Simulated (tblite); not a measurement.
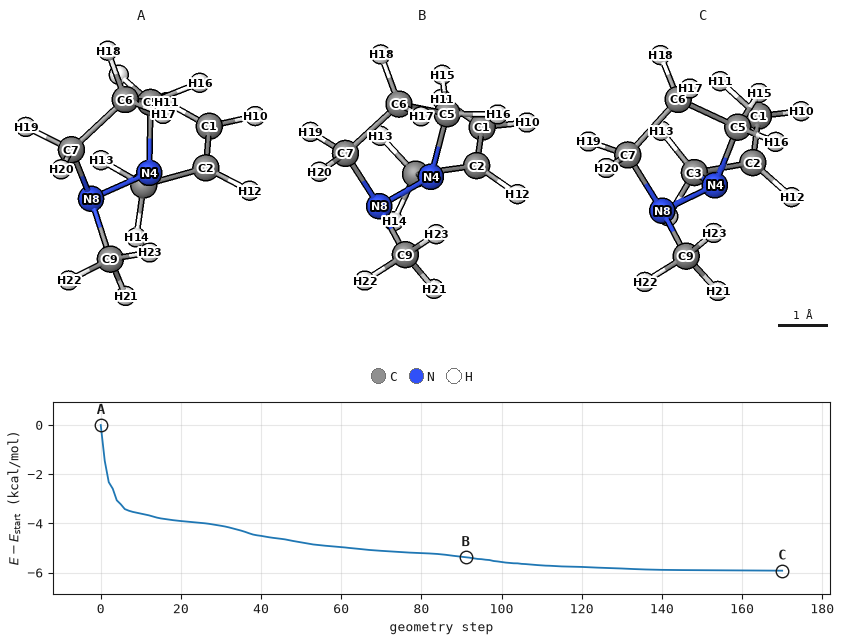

Frames of a relaxation of C7H14N2, marked on the history of the run. The picture is a ball-and-stick view, seen from a free direction.

The calculation used GFN2-xTB geometry optimisation, gas phase (tblite). 

> What happens along the run?

The largest moves after the best rigid fit, 1.67 Å, are those of H15 and H16. By element the largest moves are H 1.67 Å, C 0.80 Å, N 0.31 Å. Among the contacts that change: N4–N8 1.473 → 1.420 Å, C1–C2 1.357 → 1.320 Å, C5–C6 1.513 → 1.543 Å, C3–N4 1.483 → 1.457 Å. Bond angles that change, for instance: N8–C7–H20 114.7° → 110.3°, N4–C5–C6 102.4° → 106.1°, C7–N8–C9 110.0° → 113.5°. Groups turn about N4–C5 by about 65°, C5–C6 by about 55°, N4–N8 by about 45°. Over 170 geometry steps the energy falls by 5.92 kcal/mol. From step 0 to 91: H16 moves most (0.99 Å), energy −5.37 kcal/mol. From step 91 to 170: H18 moves most (0.87 Å), energy −0.55 kcal/mol.

| step | E − E(0), kcal/mol |
| --- | --- |
| 0 | 0.00 |
| 1 | -1.45 |
| 2 | -2.32 |
| 3 | -2.59 |
| 4 | -3.06 |
| 5 | -3.22 |
| 6 | -3.41 |
| 7 | -3.48 |
| 8 | -3.53 |
| 9 | -3.56 |
| 10 | -3.60 |
| 18 | -3.86 |
| 27 | -4.01 |
| 35 | -4.29 |
| 44 | -4.60 |
| 52 | -4.83 |
| 61 | -4.97 |
| 69 | -5.10 |
| 77 | -5.18 |
| 86 | -5.27 |
| 94 | -5.44 |
| 103 | -5.62 |
| 111 | -5.71 |
| 119 | -5.76 |
| 128 | -5.82 |
| 136 | -5.87 |
| 145 | -5.89 |
| 153 | -5.90 |
| 162 | -5.91 |
| 170 | -5.92 |
